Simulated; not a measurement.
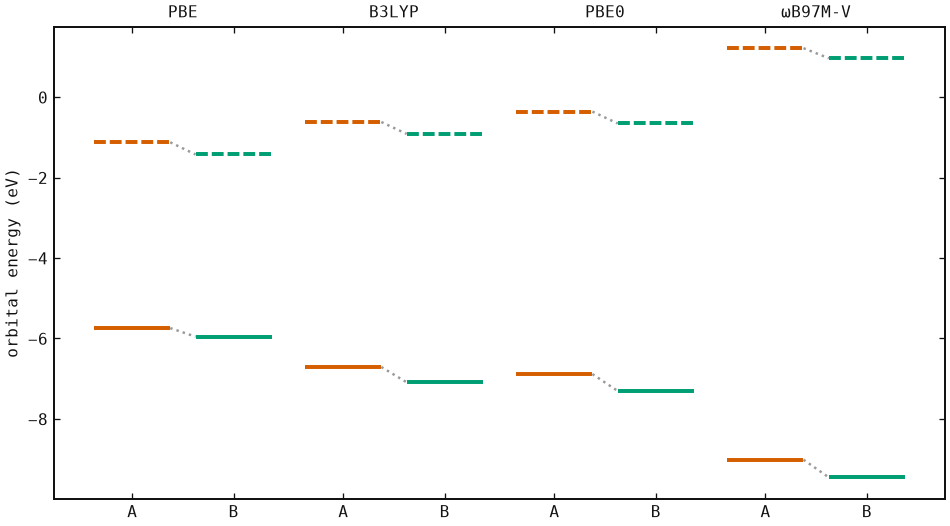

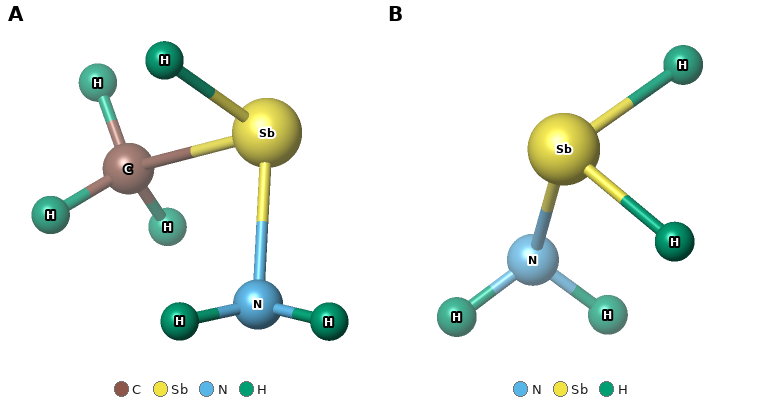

One change: A, CH₆NSb (SMILES [CH3][SbH][NH2]), becomes B, SbNH₄ (SMILES [NH2][SbH2]). CH₃ on Sb is replaced by H. HOMO (solid) and LUMO (dashed) computed in def2-TZVPP at PBE0-D4/def2-TZVP geometries, both minima by their frequencies, gas phase. Empty levels above zero depend strongly on the basis.

Q: What does the change do to HOMO and LUMO?

A: PBE: the HOMO falls by 0.21 eV, the LUMO falls by 0.30 eV, and the separation goes from 4.62 to 4.53 eV. B3LYP: the HOMO falls by 0.38 eV, the LUMO falls by 0.30 eV, and the separation goes from 6.09 to 6.18 eV. PBE0: the HOMO falls by 0.42 eV, the LUMO falls by 0.30 eV, and the separation goes from 6.53 to 6.65 eV. ωB97M-V: the HOMO falls by 0.44 eV, the LUMO falls by 0.25 eV, and the separation goes from 10.23 to 10.42 eV.

Q: Do the functionals agree on the effect?

A: They agree on the direction for both levels; the HOMO shift lies between −0.44 and −0.21 eV and the LUMO shift between −0.30 and −0.25 eV, while the separations themselves differ by up to 5.9 eV between functionals.

Note: core potentials past krypton; spin-orbit coupling is left out, and with Sb it can shift these values.
